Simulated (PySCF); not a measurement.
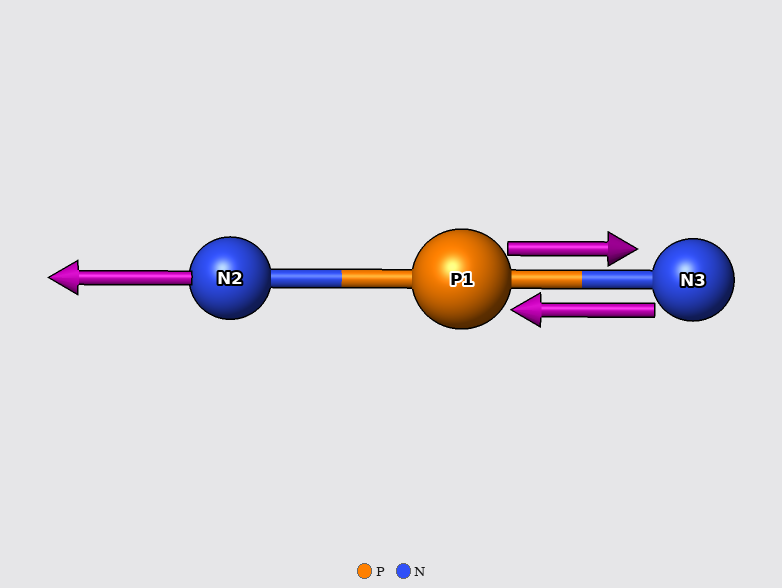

The arrows show one normal mode. Charge −1, singlet. Harmonic vibrations computed with RKS-based PBE0, P def2-TZVPD, N def2-TZVPD; non-relativistic; density fitting (PySCF 2.14.0) at a stationary point of the same level.

Question: Describe the motion.

Answer: Mostly out-of-phase stretching of 2 N–P bonds.

Question: Estimate its harmonic wavenumber.

Answer: 1435 cm⁻¹, symmetry σu+ in D∞h, infrared intensity 93 km/mol; it is mode 4 of 4 counted from the lowest.

The PySCF run behind this (3 atoms in its input) took 9.6 s of wall time on 4 threads (processor not recorded).
